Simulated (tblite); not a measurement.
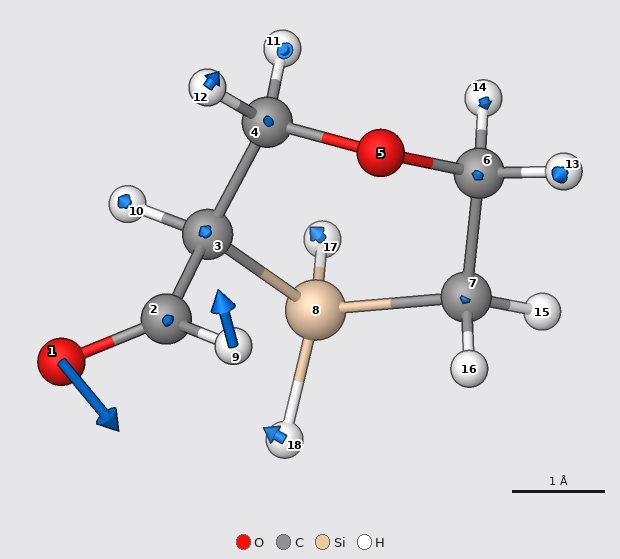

This is a relaxation of C$_{5}$H$_{10}$O$_{2}$Si. The starting structure is drawn; blue arrows show the displacements, magnified 2 times. The two geometries are superimposed by the best rigid fit.

Style: ball-and-stick. Shown at a tilt.

Method: tblite, GFN2-xTB geometry optimisation, gas phase. 

Atoms of which element are displaced furthest, and by how much?

Answer. Oxygen: up to 0.54 Å, against 0.35 Å for hydrogen.

Describe the change and its energy.

Answer. After 71 geometry steps the energy has fallen by 5.48 kcal/mol. The largest move after the best rigid fit is that of O1, 0.54 Å. By element the largest moves are O 0.54 Å, H 0.35 Å, C 0.07 Å, Si 0.03 Å. Near-neighbour distances that change, for instance: C3–Si8 1.877 → 1.928 Å, O1–C2 1.243 → 1.204 Å, Si8–H18 1.490 → 1.458 Å, C2–C3 1.508 → 1.481 Å. Among the angles between lasting bonds that change: C2–C3–C4 107.2° → 112.1°, C2–C3–Si8 112.4° → 107.6°, C3–C2–H9 117.7° → 113.5°. Among other motions, torsion angles change about C2–C3 by about 25°.

Timing: the GFN2-xTB geometry optimisation behind this (18 atoms in its input) took 0.85 s of wall time on one thread of Arm Neoverse N1, with a peak memory of 0.18 GiB. The host was shared with other jobs.
